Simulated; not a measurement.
**ZnSe: how the settings move a single-point run**

Question: which choices in the input matter for ZnSe? The cell is built on a prototype (rocksalt) and needn't be the phase found in nature.

Program: an electronic-structure code. Level of theory: reference: DFT, PBE, plane waves, PAW. These are calculated values, not measurements.

2 further runs of the same task are left out: 2 that didn't finish. Runs told in other sessions of the task aren't counted.

**1. The structure to begin with**

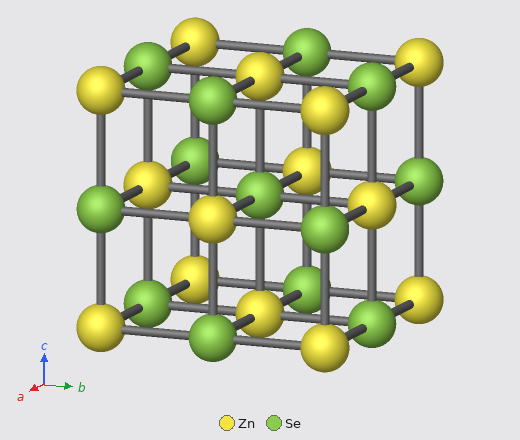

Start, viewed slightly off an axis; zinc yellow, selenium green. Atoms on the faces are drawn again on the opposite ones. The cell drawn here is the conventional one.

Coordinates:

```cif
data_structure
_symmetry_space_group_name_H-M 'Fm-3m'
_symmetry_Int_Tables_number 225
_cell_length_a 5.3175
_cell_length_b 5.3175
_cell_length_c 5.3175
_cell_angle_alpha 90.000
_cell_angle_beta 90.000
_cell_angle_gamma 90.000
_cell_volume 150.36
loop_
_atom_site_label
_atom_site_type_symbol
_atom_site_symmetry_multiplicity
_atom_site_Wyckoff_symbol
_atom_site_fract_x
_atom_site_fract_y
_atom_site_fract_z
_atom_site_occupancy
Zn1 Zn 4 a 0.00000 0.00000 0.00000 1
Se1 Se 4 b 0.50000 0.00000 0.00000 1
```

**2. Reference**

input.yaml

```yaml
crystal:
  lattice:
    - [0.0, 2.6587577905, 2.6587577905]
    - [2.6587577905, 0.0, 2.6587577905]
    - [2.6587577905, 2.6587577905, 0.0]
  atoms:
    - { symbol: Zn, position: [0.0, 0.0, 0.0] }
    - { symbol: Se, position: [0.5, 0.5, 0.5] }
kpoints:
  mp_grid: { grid: [6, 6, 6] }
hamiltonian:
  xc: pbe
scf:
  occupations: { method: fermi_dirac, width: 0.02 }
  n_extra_bands: 4
output:
  forces: true
  stress: true
  eigenvalues: true
```

Started as:

```
dft run input.yaml --threads 4 --pin off --max-ram 3686MiB --backend cpu --events-out ev --progress --plain --runs-dir out
```

Excerpt of the output:

```text
[...]
Basis set: ecut = 420 eV, 725 PW (Γ), exchange–correlation on 54×54×54 points (8 copies of the dense FFT grid, shifted against one another)
[...]
k-points: 16 of 216
[...]
SCF iter   1: F=—  HF=-8788.899482 eV  |F-HF|=—  |Δ(HF+E_count)|=         —  Δρ=2.23e-3  dr2=1.87e-3  ethr=1.77e-3  ⟨swp⟩=5.9  Hψ=1408  notcnv=0
preconditioner: auto → none  [insulator: Δε(μ)=0.455 eV  Ē_g=12.078 eV  σ=0.020 eV  W_gap=0.75  n_scr=14 (ndim 8)  ℏωp=25.7 eV  f_vac=0.003  D(μ)=1.04/eV (n_scr^D=8)  ε∞_Penn≈5.5]
SCF iter   2: F=—  HF=-8788.899339 eV  |F-HF|=—  |Δ(HF+E_count)|=   1.43e-4  Δρ=4.42e-4  dr2=4.21e-5  ethr=6.69e-6  ⟨swp⟩=2.3  Hψ=647  notcnv=0
[...]
SCF iter   5: F=—  HF=-8788.899341 eV  |F-HF|=—  |Δ(HF+E_count)|=   9.52e-7  Δρ=4.35e-5  dr2=3.31e-7  ethr=6.34e-9  ⟨swp⟩=2.0  Hψ=417  notcnv=0
SCF iter   6: F=-8788.899341 eV  HF=-8788.899341 eV  |F-HF|=1.61e-8  |Δ(HF+E_count)|=   6.46e-8  Δρ=5.66e-6  dr2=5.28e-9  ethr=3.57e-10  ⟨swp⟩=5.5  Hψ=1326  notcnv=0
[...]
SCF converged after 6 iterations
Free energy (F): -8788.899341 eV
[...]
E sigma→0 (E₀):  -8788.898715 eV
[...]
Fermi energy:    9.711385 eV
[...]
  P = ⅓ Tr σ = 2.2693 GPa (22.693 kbar)
[...]
```

It took 0.67 s on 4 threads of Arm Neoverse N1, shared host; peak memory 0.3 GiB.

**3. Variant: xc pbesol**

input.yaml, as its differences from that of step 2:

```diff
@@ -11,3 +11,3 @@
 hamiltonian:
-  xc: pbe
+  xc: pbesol
 scf:
```

Started as:

```
dft run input.yaml --threads 4 --pin off --max-ram 3686MiB --backend cpu --events-out ev --progress --plain --runs-dir out
```

The program printed, shortened:

```text
Warning: RAYON_NUM_THREADS=4 ignored (pool sized by the plan → 4); use --threads N
scf.n_extra_bands = 4 over 14 filled bands (N_el = 28.0): the run solves 18 bands
[...]
Pseudopotentials: kind: paw
Pseudopotential: Zn, paw, valence charge 12, recommended cutoff 420 eV (normal), Zn.paw
Pseudopotential: Se, paw, valence charge 16, recommended cutoff 420 eV (normal), Se.paw
Functional definition: PBEsol
[...]
Crystal: 2 atoms, lattice volume = 37.589 Å³
Basis set: ecut = 420 eV, 725 PW (Γ), exchange–correlation on 54×54×54 points (8 copies of the dense FFT grid, shifted against one another)
Bands: 18, of which v1, the nominal top of the filled ones, is band 14 counted from 1 (13 counted from 0)
Symmetry: 48 space group operations
Space group: Fm-3m (ITA 225), of the structure as read, at distance tolerance 3.3e-5 Å
k-points: 16 of 216
[...]
SCF iter   1: F=—  HF=-8705.917527 eV  |F-HF|=—  |Δ(HF+E_count)|=         —  Δρ=2.11e-3  dr2=1.22e-3  ethr=1.77e-3  ⟨swp⟩=5.9  Hψ=1405  notcnv=0
[...]
SCF iter   6: F=-8705.917137 eV  HF=-8705.917137 eV  |F-HF|=2.47e-9  |Δ(HF+E_count)|=   1.17e-7  Δρ=4.81e-6  dr2=4.39e-9  ethr=3.57e-10  ⟨swp⟩=4.7  Hψ=1124  notcnv=0
[...]
SCF converged after 6 iterations
Free energy (F): -8705.917137 eV
[...]
E sigma→0 (E₀):  -8705.916511 eV
Entropy (-TS):   -0.001251 eV (-0.626 meV/atom)
Fermi energy:    9.584353 eV
[...]
--- Forces (eV/Å), atoms counted from 1 ---
  atom   1  Zn    -0.00000000     0.00000000    -0.00000000
  atom   2  Se     0.00000000    -0.00000000    -0.00000000
[...]
--- Stress (GPa, compression-positive) ---
       -1.914406       0.000000       0.000000
        0.000000      -1.914406       0.000000
        0.000000       0.000000      -1.914406
  P = ⅓ Tr σ = -1.9144 GPa (-19.144 kbar)
--- Band table (eV; the first three rows and the last of 16) ---
  k-point 0: bands = ["-37.5967", "-37.5967", "-37.5928", "-37.5928", "-37.5928", "-4.4991", "2.8325", "2.8325", "2.8499", "2.8499", "2.8499", "9.0268", "9.0268", "9.0268", "10.2800", "18.0419", "18.0419", "18.0419"]
[...]
```

It took 0.73 s on 4 threads of Arm Neoverse N1, shared host; peak memory 0.3 GiB.

Total energies don't compare across a change of functional; the pressure goes from 2.3 to -1.9 GPa. At this fixed cell a lower pressure means that this functional prefers a smaller volume than the reference.

**4. Changing settings: pseudopotentials.kind nc**

input.yaml, as its differences from that of step 2:

```diff
@@ -12,2 +12,3 @@
   xc: pbe
+  pseudopotentials: { kind: nc }
 scf:
```

Started as:

```
dft run input.yaml --threads 4 --pin off --max-ram 3686MiB --backend cpu --events-out ev --progress --plain --runs-dir out
```

The program printed, shortened:

```text
Warning: RAYON_NUM_THREADS=4 ignored (pool sized by the plan → 4); use --threads N
scf.n_extra_bands = 4 over 18 filled bands (N_el = 36.0): the run solves 22 bands
[...]
Pseudopotentials: kind: nc
Pseudopotential: Zn, nc, valence charge 20, recommended cutoff 1142.878222 eV (normal), Zn.nc.paw
Pseudopotential: Se, nc, valence charge 16, recommended cutoff 1170.089609 eV (normal), Se.nc.paw
Functional definition: PBE
[...]
Crystal: 2 atoms, lattice volume = 37.589 Å³
Basis set: ecut = 1170.089609 eV, 3479 PW (Γ), exchange–correlation on 90×90×90 points (8 copies of the dense FFT grid, shifted against one another)
Bands: 22, of which v1, the nominal top of the filled ones, is band 18 counted from 1 (17 counted from 0)
[... 2 set-up lines as earlier in the session ...]
k-points: 16 of 216
[...]
SCF iter   1: F=—  HF=-8988.452601 eV  |F-HF|=—  |Δ(HF+E_count)|=         —  Δρ=1.03e-1  dr2=3.07e0  ethr=3.10e-3  ⟨swp⟩=6.0  Hψ=1626  notcnv=0
[...]
SCF iter   8: F=-8987.327468 eV  HF=-8987.327468 eV  |F-HF|=4.33e-9  |Δ(HF+E_count)|=   1.60e-7  Δρ=6.77e-6  dr2=1.03e-8  ethr=2.78e-10  ⟨swp⟩=6.0  Hψ=1544  notcnv=0
[...]
SCF converged after 8 iterations
Free energy (F): -8987.327468 eV
[...]
E sigma→0 (E₀):  -8987.326843 eV
Entropy (-TS):   -0.001251 eV (-0.626 meV/atom)
Fermi energy:    11.656988 eV
[...]
--- Forces (eV/Å), atoms counted from 1 ---
  atom   1  Zn    -0.00000000     0.00000000    -0.00000000
  atom   2  Se     0.00000000    -0.00000000    -0.00000000
[...]
--- Stress (GPa, compression-positive) ---
        2.222836      -0.000000       0.000000
       -0.000000       2.222836      -0.000000
        0.000000      -0.000000       2.222836
  P = ⅓ Tr σ = 2.2228 GPa (22.228 kbar)
--- Band table (eV; the first three rows and the last of 16) ---
[... band rows left out ...]
[...]
```

Run time: 1.4 s. Hardware: 4 threads of Arm Neoverse N1, shared host; peak memory 0.36 GiB.

A change of potentials puts the total energy on another scale; pressure, gap, moments and forces, where computed, barely move. The two sets of potentials agree on what can be compared.

**5. Changing settings: xc_grid 3**

input.yaml, as its differences from that of step 2:

```diff
@@ -19 +19,3 @@
   eigenvalues: true
+basis:
+  xc_grid: 3
```

Started as:

```
dft run input.yaml --threads 4 --pin off --max-ram 3686MiB --backend cpu --events-out ev --progress --plain --runs-dir out
```

The program printed, shortened:

```text
Warning: RAYON_NUM_THREADS=4 ignored (pool sized by the plan → 4); use --threads N
scf.n_extra_bands = 4 over 14 filled bands (N_el = 28.0): the run solves 18 bands
[...]
[... 4 set-up lines as earlier in the session ...]
[...]
Crystal: 2 atoms, lattice volume = 37.589 Å³
Basis set: ecut = 420 eV, 725 PW (Γ), exchange–correlation on 81×81×81 points (27 copies of the dense FFT grid, shifted against one another)
Bands: 18, of which v1, the nominal top of the filled ones, is band 14 counted from 1 (13 counted from 0)
[... 2 set-up lines as earlier in the session ...]
k-points: 16 of 216
[...]
SCF iter   1: F=—  HF=-8788.899484 eV  |F-HF|=—  |Δ(HF+E_count)|=         —  Δρ=2.23e-3  dr2=1.87e-3  ethr=1.77e-3  ⟨swp⟩=5.9  Hψ=1408  notcnv=0
[...]
SCF iter   6: F=-8788.899341 eV  HF=-8788.899341 eV  |F-HF|=1.61e-8  |Δ(HF+E_count)|=   6.49e-8  Δρ=5.67e-6  dr2=5.29e-9  ethr=3.57e-10  ⟨swp⟩=5.5  Hψ=1323  notcnv=0
[...]
SCF converged after 6 iterations
Free energy (F): -8788.899341 eV
[...]
E sigma→0 (E₀):  -8788.898716 eV
Entropy (-TS):   -0.001251 eV (-0.626 meV/atom)
Fermi energy:    9.711385 eV
[...]
--- Forces (eV/Å), atoms counted from 1 ---
  atom   1  Zn    -0.00000000    -0.00000000     0.00000000
  atom   2  Se     0.00000000    -0.00000000     0.00000000
[...]
--- Stress (GPa, compression-positive) ---
        2.269275      -0.000000       0.000000
        0.000000       2.269275      -0.000000
        0.000000       0.000000       2.269275
  P = ⅓ Tr σ = 2.2693 GPa (22.693 kbar)
--- Band table (eV; the first three rows and the last of 16) ---
  k-point 0: bands = ["-37.4086", "-37.4086", "-37.4048", "-37.4048", "-37.4048", "-4.3415", "2.9652", "2.9652", "2.9835", "2.9835", "2.9835", "9.1582", "9.1582", "9.1582", "10.5042", "18.2406", "18.2406", "18.2406"]
[...]
```

It took 0.69 s on 4 threads of Arm Neoverse N1, shared host; peak memory 0.31 GiB.

Changing the numerical grids leaves the energy as it was (0.0 meV/atom).

**6. Variant: occupations.width 0.5**

input.yaml, as its differences from that of step 2:

```diff
@@ -13,3 +13,3 @@
 scf:
-  occupations: { method: fermi_dirac, width: 0.02 }
+  occupations: { method: fermi_dirac, width: 0.5 }
   n_extra_bands: 4
```

Started as:

```
dft run input.yaml --threads 4 --pin off --max-ram 3686MiB --backend cpu --events-out ev --progress --plain --runs-dir out
```

The program printed, shortened:

```text
Warning: RAYON_NUM_THREADS=4 ignored (pool sized by the plan → 4); use --threads N
scf.n_extra_bands = 4 over 14 filled bands (N_el = 28.0): the run solves 18 bands
[...]
[... 4 set-up lines as earlier in the session ...]
[...]
Crystal: 2 atoms, lattice volume = 37.589 Å³
Basis set: ecut = 420 eV, 725 PW (Γ), exchange–correlation on 54×54×54 points (8 copies of the dense FFT grid, shifted against one another)
Bands: 18, of which v1, the nominal top of the filled ones, is band 14 counted from 1 (13 counted from 0)
[... 2 set-up lines as earlier in the session ...]
k-points: 16 of 216
[...]
SCF iter   1: F=—  HF=-8789.112907 eV  |F-HF|=—  |Δ(HF+E_count)|=         —  Δρ=4.05e-3  dr2=8.59e-3  ethr=1.77e-3  ⟨swp⟩=5.0  Hψ=1239  notcnv=0
[...]
SCF iter   7: F=-8789.110403 eV  HF=-8789.110403 eV  |F-HF|=3.13e-9  |Δ(HF+E_count)|=   1.82e-7  Δρ=1.05e-5  dr2=2.77e-8  ethr=3.57e-10  ⟨swp⟩=5.9  Hψ=1406  notcnv=0
[...]
SCF converged after 7 iterations
Free energy (F): -8789.110403 eV
[...]
E sigma→0 (E₀):  -8788.893832 eV
Entropy (-TS):   -0.433141 eV (-216.571 meV/atom)
Fermi energy:    10.116483 eV
[...]
--- Forces (eV/Å), atoms counted from 1 ---
  atom   1  Zn     0.00000000     0.00000000     0.00000000
  atom   2  Se     0.00000000    -0.00000000    -0.00000000
[...]
--- Stress (GPa, compression-positive) ---
        3.045526       0.000000      -0.000000
        0.000000       3.045526      -0.000000
        0.000000       0.000000       3.045526
  P = ⅓ Tr σ = 3.0455 GPa (30.455 kbar)
--- Band table (eV; the first three rows and the last of 16) ---
  k-point 0: bands = ["-37.5900", "-37.5900", "-37.5869", "-37.5869", "-37.5869", "-4.4160", "3.0513", "3.0513", "3.0719", "3.0719", "3.0719", "9.0827", "9.0827", "9.0827", "10.4907", "18.2275", "18.2275", "18.2275"]
[...]
```

Wall time 0.7 s (4 threads of Arm Neoverse N1, shared host); peak memory 0.3 GiB.

Changing the smearing moves the energy by +2.4 meV/atom (σ→0 values), and the pressure goes from 2.3 to 3.0 GPa. Cost: 7 SCF cycles against 6.

**7. Changed: occupations.method gaussian, occupations.width 0.05**

input.yaml, as its differences from that of step 2:

```diff
@@ -13,3 +13,3 @@
 scf:
-  occupations: { method: fermi_dirac, width: 0.02 }
+  occupations: { method: gaussian, width: 0.05 }
   n_extra_bands: 4
```

Started as:

```
dft run input.yaml --threads 4 --pin off --max-ram 3686MiB --backend cpu --events-out ev --progress --plain --runs-dir out
```

The program printed, shortened:

```text
Warning: RAYON_NUM_THREADS=4 ignored (pool sized by the plan → 4); use --threads N
scf.n_extra_bands = 4 over 14 filled bands (N_el = 28.0): the run solves 18 bands
[...]
[... 4 set-up lines as earlier in the session ...]
[...]
Crystal: 2 atoms, lattice volume = 37.589 Å³
Basis set: ecut = 420 eV, 725 PW (Γ), exchange–correlation on 54×54×54 points (8 copies of the dense FFT grid, shifted against one another)
Bands: 18, of which v1, the nominal top of the filled ones, is band 14 counted from 1 (13 counted from 0)
[... 2 set-up lines as earlier in the session ...]
k-points: 16 of 216
[...]
SCF iter   1: F=—  HF=-8788.899625 eV  |F-HF|=—  |Δ(HF+E_count)|=         —  Δρ=2.22e-3  dr2=1.86e-3  ethr=1.77e-3  ⟨swp⟩=5.6  Hψ=1380  notcnv=0
[...]
SCF iter   6: F=-8788.899339 eV  HF=-8788.899339 eV  |F-HF|=1.76e-8  |Δ(HF+E_count)|=   1.15e-7  Δρ=6.32e-6  dr2=6.24e-9  ethr=3.57e-10  ⟨swp⟩=5.4  Hψ=1315  notcnv=0
[...]
SCF converged after 6 iterations
Free energy (F): -8788.899339 eV
[...]
E sigma→0 (E₀):  -8788.898715 eV
Entropy (-TS):   -0.001248 eV (-0.624 meV/atom)
Fermi energy:    9.713250 eV
[...]
--- Forces (eV/Å), atoms counted from 1 ---
  atom   1  Zn    -0.00000000     0.00000000     0.00000000
  atom   2  Se     0.00000000     0.00000000     0.00000000
[...]
--- Stress (GPa, compression-positive) ---
        2.269291      -0.000000      -0.000000
       -0.000000       2.269291      -0.000000
        0.000000       0.000000       2.269291
  P = ⅓ Tr σ = 2.2693 GPa (22.693 kbar)
--- Band table (eV; the first three rows and the last of 16) ---
  k-point 0: bands = ["-37.4086", "-37.4086", "-37.4048", "-37.4048", "-37.4048", "-4.3415", "2.9651", "2.9651", "2.9835", "2.9835", "2.9835", "9.1582", "9.1582", "9.1582", "10.5042", "18.2406", "18.2406", "18.2406"]
[...]
```

It took 0.68 s on 4 threads of Arm Neoverse N1, shared host; peak memory 0.3 GiB.

Changing the smearing leaves the energy as it was (0.0 meV/atom).

**8. All runs together**

| run | ending | energy change | pressure (GPa) | gap (eV) | force (eV/Å) | cycles | time |
| --- | --- | --- | --- | --- | --- | --- | --- |
| reference | converged | 0 | 2.3 | 0.00 | 0.00 | 6 | 0.67 s |
| 1: xc pbesol | converged | not comparable | -1.9 | 0.00 | 0.00 | 6 | 0.73 s |
| 2: pseudopotentials.kind nc | converged | not comparable | 2.2 | 0.00 | 0.00 | 8 | 1.4 s |
| 3: xc_grid 3 | converged | 0.0 meV/atom | 2.3 | 0.00 | 0.00 | 6 | 0.69 s |
| 4: occupations.width 0.5 | converged | +2.4 meV/atom (σ→0) | 3.0 | 0.00 | 0.00 | 7 | 0.7 s |
| 5: occupations.method gaussian, occupations.width 0.05 | converged | 0.0 meV/atom (σ→0) | 2.3 | 0.00 | 0.00 | 6 | 0.68 s |

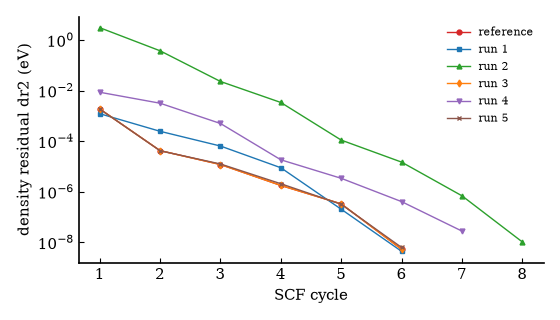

Residual by cycle in the longest SCF loop of each run; runs are numbered as in the table.

Semilocal functionals close small gaps, so the missing gap need not be the real solid's.
